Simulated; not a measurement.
# λ, α²F and ρ(T) of Re2W in the C11b ordering, part 2 of 4

Each step names its level of theory.

So far. Step 2 (Rough relaxation): The largest force is now 0.0017 eV/Å and the largest stress component 0.012 GPa.

The structure was built from a prototype and need not be the compound's stable phase.

**3. Relaxation**

Level of this step: DFT PBEsol, scalar-relativistic, plane waves, PAW.

The structure is brought to rest under this functional.

input.yaml

```yaml
crystal:
  lattice:
    - [3.1134463612, 0.0, 0.0]
    - [0.0, 3.1134463612, 0.0]
    - [1.5567231806, 1.5567231806, 4.6438872678]
  atoms:
    - { symbol: W, position: [0.0, 0.0, 0.0] }
    - { symbol: Re, position: [0.6631660637, 0.6631660637, 0.6736678726] }
    - { symbol: Re, position: [0.3368339363, 0.3368339363, 0.3263321274] }
kpoints:
  mp_grid: { grid: [10, 10, 10] }
hamiltonian:
  xc: pbesol
scf:
  occupations: { method: gaussian, width: 0.1 }
output:
  forces: true
  stress: true
  eigenvalues: true
  write_density: true
  write_potential: true
  elf: true
  volumetric_format: npy
relax:
  adjacent_minimum: "off"
  f_tol: 0.005
  max_steps: 80
  cell: { stress_tol: 0.05 }
```

Started as:

```console
> dft run input.yaml --threads 4 --pin off --max-ram 8192MiB --backend cpu --events-out ev --progress --plain --runs-dir out
```

Numbers of over 12 decimals in the logs are rounded to 6 here.

The program printed:

```text
[the first part of the log is left out]
  E_paw        = -25498.015386  (= ΣΔE_a)
  E_vpaw       = -418.271142  (= ΣTr[D̂ρ^β])
  E_aug_tail   = -0.000236  (compensation charges beyond the density's cutoff)
  E_ewald      = -5442.887361
  E_core_change = 0.688315  (= ΣΔE_core)
  E_smearing   = -0.011542  (= −TS)
  E_closure    = -0.000000  (closes the sum)
  Σ components = -31730.514793   (vs F -31730.514793, Δ=0.00e0)
--- Forces (eV/Å), atoms counted from 1 ---
  atom   1  W      0.00000000    -0.00000000     0.00000000
  atom   2  Re    -0.00000000    -0.00000000     0.00029111
  atom   3  Re     0.00000000     0.00000000    -0.00029111
  max |Σ_I F_I| component: 5.42e-20 eV/Å
--- Stress (GPa, compression-positive) ---
       -0.008696      -0.000000       0.000000
       -0.000000      -0.008696      -0.000000
        0.000000      -0.000000       0.004172
  P = ⅓ Tr σ = -0.0044 GPa (-0.044 kbar)
--- Band table (eV; the first three rows and the last of 102) ---
[...]
--- Relaxed structure (5 steps of the walk, 5 accepted, 1 SCFs on fresh bases) ---
[...]
cell:  # Å, volume = 45.0500 Å³
    - [3.108970, 0, 0]
    - [0, 3.108970, 0]
    - [1.554485, 1.554485, 4.660810]
  atoms:
    - { symbol: W, position: [1.2451662267264108e-19, 1.245166226726418e-19, -2.4903324534528254e-19] }
    - { symbol: Re, position: [0.664134, 0.664134, 0.671733] }
    - { symbol: Re, position: [0.335866, 0.335866, 0.328267] }
```

Elapsed: 10 s, on 4 threads of Arm Neoverse V2, shared host; peak memory 0.44 GiB; 39 s of CPU time.

Step by step:

| step | energy less that of the first step (eV) | largest force component (eV/Å) | pressure (GPa) | volume (Å³) |
| --- | --- | --- | --- | --- |
| 1 | 0.0000 | 0.1500 | 0.47 | 45.02 |
| 2 | -0.0004 | 0.0772 | -1.06 | 45.17 |
| 3 | -0.0017 | 0.0252 | 0.52 | 44.98 |
| 4 | -0.0018 | 0.0135 | -0.15 | 45.07 |
| 5 | -0.0018 | 0.0003 | 0.00 | 45.05 |
| 6 | -0.0019 | 0.0003 | 0.00 | 45.05 |

The log counts 1 steps on a newly chosen plane-wave basis, not all of them marked here; energy and pressure can jump at such steps.

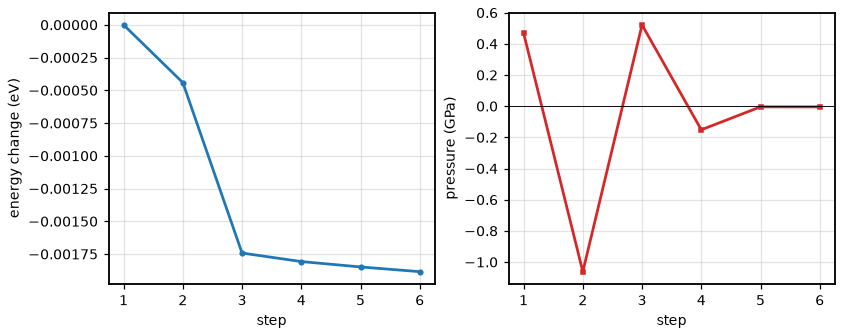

Energy and pressure along the relaxation.

| conventional cell, symmetrised | before | after | change |
| --- | --- | --- | --- |
| a (Å) | 3.113 | 3.109 | -0.1 % |
| b (Å) | 3.113 | 3.109 | -0.1 % |
| c (Å) | 9.288 | 9.322 | +0.4 % |
| volume (Å³/atom) | 15.01 | 15.02 | +0.1 % |

The relaxed structure:

```cif
data_structure
_symmetry_space_group_name_H-M 'P 1'
_symmetry_Int_Tables_number 1
_cell_length_a 3.1090
_cell_length_b 3.1090
_cell_length_c 5.1533
_cell_angle_alpha 72.443
_cell_angle_beta 72.443
_cell_angle_gamma 90.000
_cell_volume 45.05
loop_
_atom_site_label
_atom_site_type_symbol
_atom_site_fract_x
_atom_site_fract_y
_atom_site_fract_z
_atom_site_occupancy
W1 W 0.00000 0.00000 0.00000 1
Re2 Re 0.66413 0.66413 0.67173 1
Re3 Re 0.33587 0.33587 0.32827 1
```

This step gave:

```
pressure        : -0.004407 GPa
volume per atom : 15.02 Å³
```

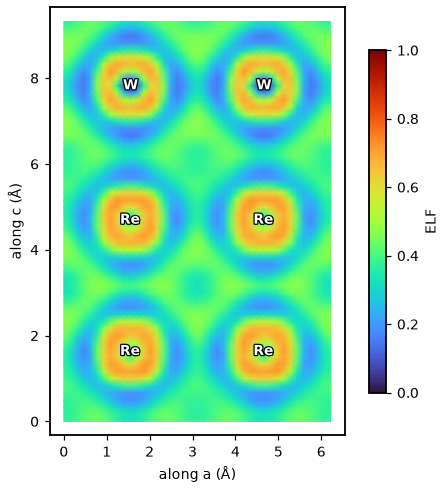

ELF in the ac plane of the conventional cell at fractional y = 0.000, with atoms of W and Re within 0.2 Å of it. It is the smooth field of the valence electrons, not physical close to the nuclei. The map starts off the cell's origin, so that atoms lie inside it.

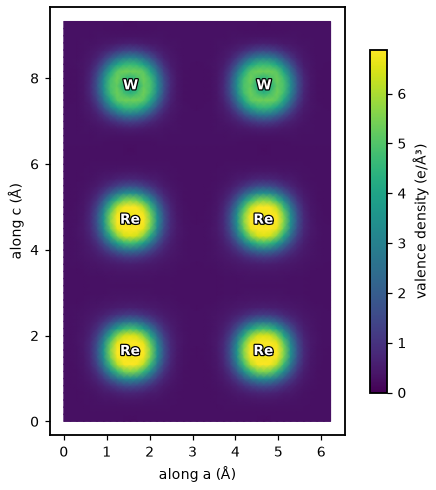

Valence density in the ac plane of the conventional cell at fractional y = 0.000, with atoms of W and Re within 0.2 Å of it. It is the smooth field of the valence electrons, not physical close to the nuclei. The map starts off the cell's origin, so that atoms lie inside it.

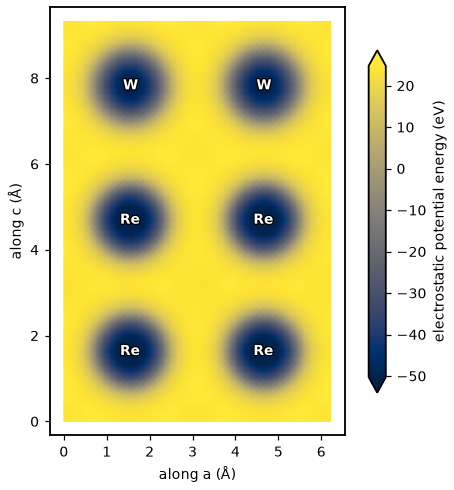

Electrostatic potential energy in the ac plane of the conventional cell at fractional y = 0.000, with atoms of W and Re within 0.2 Å of it. With pseudopotentials it is smooth inside the atoms' cores, unlike the true potential. The map starts off the cell's origin, so that atoms lie inside it.

The largest force is now 2.9e-4 eV/Å and the largest stress component 0.0087 GPa.

**4. Relaxing tightly for phonons**

Phonons are second derivatives about the minimum, so the remaining forces must be small: the thresholds are tightened.

input.yaml

```yaml
crystal:
  lattice:
    - [3.1089701886, 0.0, 0.0]
    - [0.0, 3.1089701886, 0.0]
    - [1.5544850943, 1.5544850943, 4.6608104247]
  atoms:
    - { symbol: W, position: [0.0, 0.0, 0.0] }
    - { symbol: Re, position: [0.6641337224, 0.6641337224, 0.6717325552] }
    - { symbol: Re, position: [0.3358662776, 0.3358662776, 0.3282674448] }
kpoints:
  mp_grid: { grid: [10, 10, 10] }
hamiltonian:
  xc: pbesol
scf:
  occupations: { method: methfessel_paxton, width: 0.2 }
output:
  forces: true
  stress: true
  eigenvalues: true
relax:
  adjacent_minimum: "off"
  f_tol: 0.001
  max_steps: 60
  cell: { stress_tol: 0.01 }
```

The program printed:

```text
[the first part of the log is left out]
  E_paw        = -25498.015952  (= ΣΔE_a)
  E_vpaw       = -418.269328  (= ΣTr[D̂ρ^β])
  E_aug_tail   = -0.000236  (compensation charges beyond the density's cutoff)
  E_ewald      = -5442.880775
  E_core_change = 0.688315  (= ΣΔE_core)
  E_smearing   = 0.001512  (= −TS)
  E_closure    = 0.000000  (closes the sum)
  Σ components = -31730.508489   (vs F -31730.508489, Δ=0.00e0)
--- Forces (eV/Å), atoms counted from 1 ---
  atom   1  W      0.00000000     0.00000000     0.00000000
[...]
-0.000000       0.000086       0.000000
       -0.000000       0.000000      -0.000017
  P = ⅓ Tr σ = 0.0001 GPa (0.001 kbar)
--- Band table (eV; the first three rows and the last of 102) ---
[...]
--- Relaxed structure (5 steps of the walk, 5 accepted, 1 SCFs on fresh bases) ---
[...]
cell:  # Å, volume = 45.0496 Å³
    - [3.109330, 0, 0]
    - [0, 3.109330, 0]
    - [1.554665, 1.554665, 4.659695]
  atoms:
    - { symbol: W, position: [0, 0, 0] }
    - { symbol: Re, position: [0.663983, 0.663983, 0.672034] }
    - { symbol: Re, position: [0.336017, 0.336017, 0.327966] }
```

Wall time 8.7 s (4 threads); peak memory 0.43 GiB; 32 s of CPU time.

Little changed from the start: no atom moved by 0.005 Å and no cell edge by 0.1 %.

Numbers from this step:

* pressure: 5.16e-5 GPa

The largest force is now 3.4e-5 eV/Å and the largest stress component 8.6e-5 GPa, small enough for phonons.

**5. Phonons by linear response: q 2×2×2, k 6×6×6**

Before any scattering is computed, the phonons show whether the structure is a minimum.

input.yaml

```yaml
crystal:
  lattice:
    - [3.1093298243, 0.0, 0.0]
    - [0.0, 3.1093298243, 0.0]
    - [1.5546649121, 1.5546649121, 4.6596948949]
  atoms:
    - { symbol: W, position: [0.0, 0.0, 0.0] }
    - { symbol: Re, position: [0.6639827972, 0.6639827972, 0.6720344055] }
    - { symbol: Re, position: [0.3360172028, 0.3360172028, 0.3279655945] }
kpoints:
  mp_grid: { grid: [6, 6, 6] }
hamiltonian:
  xc: pbesol
scf:
  occupations: { method: methfessel_paxton, width: 0.2 }
output:
  eigenvalues: true
phonons:
  method: dfpt
  qmesh: [2, 2, 2]
  temperatures: { t_max: 1000, t_step: 50 }
  qpath:
    path:
      - [[0.0, 0.0, 0.0], [0.5, 0.5, 0.5], [0.5, 0.5, 0.75], [0.5, 0.0, 0.5], [0.0, 0.0, 0.0], [0.0, 0.0, 0.5], [0.44434187, 0.0, 0.72217093]]
      - [[0.55565813, 0.0, 0.27782907], [0.0, 0.0, 0.0]]
      - [[0.5, 0.5, 0.5], [0.55565813, 0.44434187, 0.5]]
      - [[0.44434187, 0.44434187, 0.94434187], [0.0, 0.0, 0.5]]
    npoints: 10
```

The program printed:

```text
Warning: phonons: the dynamical matrix that this run interpolates holds no multipole term above the dipole-dipole one, and a site of this crystal is no centre of inversion, so its interpolated transverse optical and acoustic branches and sound speeds can stay off near Gamma, and the density of states and the thermodynamics with them. What a run solves at a wave vector of phonons.qpoints, Gamma apart, where the deck admits one, is free of this, and under fd what a larger phonons.supercell samples
[...]
Crystal: 3 atoms, lattice volume = 45.050 Å³
Basis set: ecut = 420 eV, 891 PW (Γ), exchange–correlation on 72×72×72 points (8 copies of the dense FFT grid, shifted against one another)
Bands: 27, of which v1, the nominal top of the filled ones, is band 22 counted from 1 (21 counted from 0)
Symmetry: 16 space group operations
k-points: 30 of 216
[...]
SCF iter   1: F=—  HF=-31730.545769 eV  |F-HF|=—  |Δ(HF+E_count)|=         —  Δρ=5.48e-3  dr2=8.40e-3  ethr=1.77e-3  ⟨swp⟩=5.1  Hψ=2999  notcnv=0
[...]
SCF iter   8: F=-31730.545771 eV  HF=-31730.545771 eV  |F-HF|=1.46e-11  |Δ(HF+E_count)|=  1.82e-11  S|Δr|=    0.00e0  Δρ=4.91e-8  dr2=1.76e-12  ethr=1.00e-12  ⟨swp⟩=6.6  Hψ=3589  notcnv=0
SCF 1 converged in 8 iterations: F = -31730.545771 eV  dr2 = 1.76e-12
[...]
SCF iter   1: F=—  HF=-31730.545770 eV  |F-HF|=—  |Δ(HF+E_count)|=         —  Δρ=2.74e-7  dr2=2.69e-11  ethr=6.30e-9  ⟨swp⟩=4.1  Hψ=5737  notcnv=0
eigensolver tolerance schedule: the retry pair's looser diagonalisation over-reported the residual by 102889.50 of it (diagonalisation noise at 0.26 of the residual, at the tolerance the schedule requests for it); recorded, not acted on — ethr = c·dr2/N_el stays at c = 1.0e-1
[...]
SCF iter   2: F=-31730.545771 eV  HF=-31730.545771 eV  |F-HF|=7.28e-12  |Δ(HF+E_count)|=   8.01e-7  S|Δr|=    0.00e0  Δρ=1.35e-7  dr2=8.61e-12  ethr=1.00e-12  ⟨swp⟩=2.7  Hψ=3342  notcnv=0
SCF 2 converged in 2 iterations: F = -31730.545771 eV  dr2 = 8.61e-12
phonons: the bands overlap, so this run is a metal and interpolates without the dipole-dipole term. If the crystal is really an insulator or semiconductor, its LO-TO splitting is missing
NSCF: frozen V_eff on 30 k-points
[...]
DFPT response loops at q = (0, 0, 0) (fractional): preconditioner auto → Kerker (q_TF=auto, 2.718 Å⁻¹) (partly filled bands, converged f_vac=0.000); β = 1.00, the filter's whole step (`scf.mixing.beta` (0.50) is not read by the response loops under this deck's `scf.mixing.preconditioner`; to damp them name `kerker` or `kerker_dos`, under which they read `scf.mixing.beta`, and type it under 1.00, their step now; both keys bind the ground state too); Broyden in place of MSR1
[...]
SCF converged after 8 iterations
Stability not checked: this state was not tested for a lower state beside it, because cold or Methfessel-Paxton smearing, or corrected tetrahedra, fill the levels in a way that the test cannot read (fill_not_monotonic; see scf.lower_state_search)
Free energy (F): -31730.545771 eV
[...]
Internal energy: -31730.552630 eV  (E = F + TS)
E sigma→0 (E₀):  -31730.547486 eV
Entropy (-TS):   0.006859 eV (2.286 meV/atom)
Fermi energy:    24.149555 eV
[...]
--- Band table (eV; the first three rows and the last of 30) ---
  k-point 0: bands = [... 18 lower, 21.7984, 21.8135, 23.8139, 23.8139, 24.4872, 24.4872, 25.1791, 25.3955, ... 1 higher]
  k-point 1: bands = [... 18 lower, 21.7568, 21.9503, 23.0570, 23.0570, 24.8783, 24.9656, 25.2949, 25.6128, ... 1 higher]
  k-point 2: bands = [... 18 lower, 21.6759, 22.3511, 22.4384, 22.4384, 23.8951, 23.9096, 25.6336, 26.9105, ... 1 higher]
  k-point 29: bands = [... 18 lower, 20.6411, 22.6248, 23.7526, 25.1520, 25.5066, 25.7355, 25.8219, 26.6367, ... 1 higher]
--- Phonons (Γ-DFPT): 4 representative perturbations + reference (Σ response iterations 12) ---
  ASR residual: 5.117e-5 → 0.000e0 eV/Å²; symmetrization residual: 2.516e-5 eV/Å²
  ASR residual per site (eV/Å²): 5.12e-5 3.40e-5 3.40e-5
  Γ frequencies (cm⁻¹): 0.00 0.00 0.00 123.96 123.96 139.75 139.75 152.05 174.23
--- Phonons (arbitrary-q DFPT): 4 irreducible q on the 2×2×2 mesh ---
  q = [0.0000, 0.0000, 0.0000] (star 1, of the zone-centre solve; hermiticity 3.87e-6, symmetrization 1.17e-10): -0.00 -0.00 0.00 123.96 123.96 139.75 139.75 152.05 174.23
  q = [0.0000, 0.0000, -0.5000] (star 1, 4 solved perturbations in 152 linear systems a pass and spin channel, the states on 46 of 216 k-point pairs; hermiticity 1.25e-4, symmetrization 7.48e-5): 93.97 93.97 98.25 98.25 121.55 126.94 139.91 152.17 152.17
  q = [0.0000, -0.5000, 0.0000] (star 4, 6 solved perturbations on 68 of 216 k-point pairs; hermiticity 2.85e-6, symmetrization 6.62e-11): 49.15 85.72 111.37 116.20 119.00 137.18 162.96 179.73 202.71
[...]
sum rule: each row above includes the acoustic sum rule's correction from the zone centre's row sums; it moved no ω² by more than (0.28 cm⁻¹)²
  mesh force constants: q→R imaginary residual 1.76e-17; ASR residual 5.117e-5 → 0.000e0 eV/Å²; symmetrization residual 2.132e-14 eV/Å²
  interpolated dispersion: 94 rows × 9 modes
  density of states and harmonic sums: on the 22×22×14 q-mesh, interpolated from the force constants of a 2×2×2 supercell (no non-analytic term)
  largest difference from the sums on the solved wave vectors: F 7.76e-2 eV, S 1.10e-4 and C_V 3.23e-5 eV/K
  zero-point energy: 0.072466 eV/cell   skipped modes (ω ≤ 0): 3   left out of the sums: 4.92e-5 of the cell's modes: C_V's classical limit lies that fraction below 3 k_B per atom; for a crystal, a wire or a layer, F and S can be off by more, and a phonons.interpolated_qmesh denser along its periods is the remedy for the sampling
```

It took 37 s on 4 threads; peak memory 0.62 GiB.

The column dr2 measures how far the density is from self-consistency, as an energy; F and HF (Harris–Foulkes) agree once it is small.

This step gave:

```
zero point energy                                                              : 0.07247 eV/cell
share of imaginary modes in the plain interpolation between solved wavevectors : 0
highest frequency, solved or plainly interpolated                              : 211.8 cm⁻¹
Debye temperature (second moment)                                              : 253 K
```

Solved on the 2×2×2 mesh alone; all other wavevectors are interpolated. The phonon branches at the labelled points (cm⁻¹):

| point | branch 1 | branch 2 | branch 3 | branch 4 | branch 5 | branch 6 | branch 7 | branch 8 | branch 9 |
| --- | --- | --- | --- | --- | --- | --- | --- | --- | --- |
| Γ | 0 | 0 | 0 | 124 | 124 | 140 | 140 | 152 | 174 |
| X | 67 | 104 | 121 | 127 | 152 | 155 | 170 | 195 | 212 |
| P | 80 | 80 | 133 | 140 | 149 | 149 | 160 | 206 | 206 |
| N | 49 | 86 | 111 | 116 | 119 | 137 | 163 | 180 | 203 |
| Γ | 0 | 0 | 0 | 124 | 124 | 140 | 140 | 152 | 174 |
| M | 94 | 94 | 98 | 98 | 122 | 127 | 140 | 152 | 152 |
| S | 41 | 82 | 113 | 118 | 126 | 142 | 157 | 180 | 201 |
| jump to S0 | 41 | 82 | 113 | 118 | 126 | 142 | 157 | 180 | 201 |
| Γ | 0 | 0 | 0 | 124 | 124 | 140 | 140 | 152 | 174 |
| jump to X | 67 | 104 | 121 | 127 | 152 | 155 | 170 | 195 | 212 |
| R | 72 | 104 | 120 | 128 | 147 | 148 | 174 | 195 | 211 |
| jump to G | 72 | 104 | 120 | 128 | 147 | 148 | 174 | 195 | 211 |
| M | 94 | 94 | 98 | 98 | 122 | 127 | 140 | 152 | 152 |

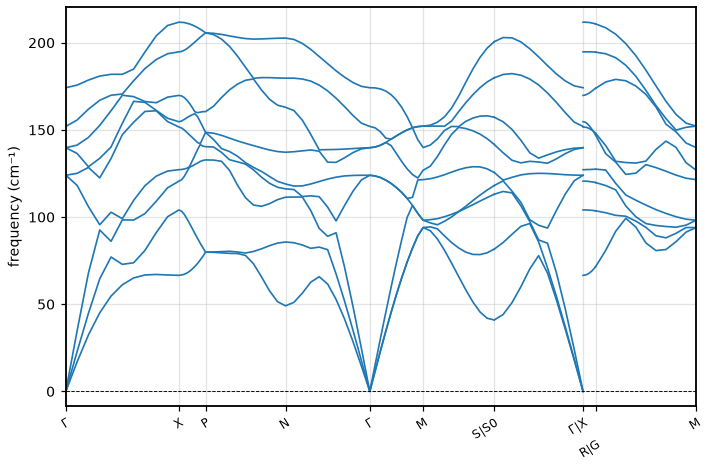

Phonon branches along the path.

Lowest modes at the softest wavevector of the mesh. The modes at q = (0.000, 0.500, 0.500) (shares of kinetic energy by element, %):

| mode | frequency (cm⁻¹) | W % | Re % |
| --- | --- | --- | --- |
| 1 | 49.1 | 38 | 62 |
| 2 | 85.7 | 0 | 100 |
| 3 | 111.4 | 40 | 60 |
| 4 | 116.2 | 20 | 80 |
| 5 | 119.0 | 0 | 100 |
| 6 | 137.2 | 80 | 20 |

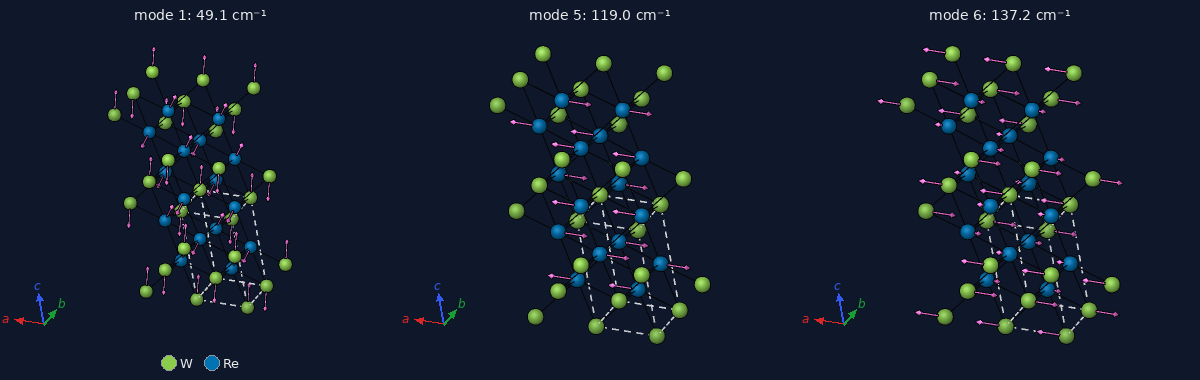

Displacement patterns of modes 1, 5 and 6 at q = (0.000, 0.500, 0.500); arrows are exaggerated. 2×2×2 cells are drawn. The axes are those of the cell as run, not the conventional ones. Some periodic images of atoms are drawn too.

Among the solved wavevectors the lowest mode, translations apart, is 49.1 cm⁻¹, so these are real on this k mesh.

[end of part 2 of 4]

[Logs are printed without paths, hosts, clocks, repeated set-up lines and the standing remarks that a program may print on its own settings, such as how far it seeks lower states.]

[Hosts, paths, dates, database ids (printed as entryN), source tags and the programs' standing remarks are cut or masked in the printed files.]
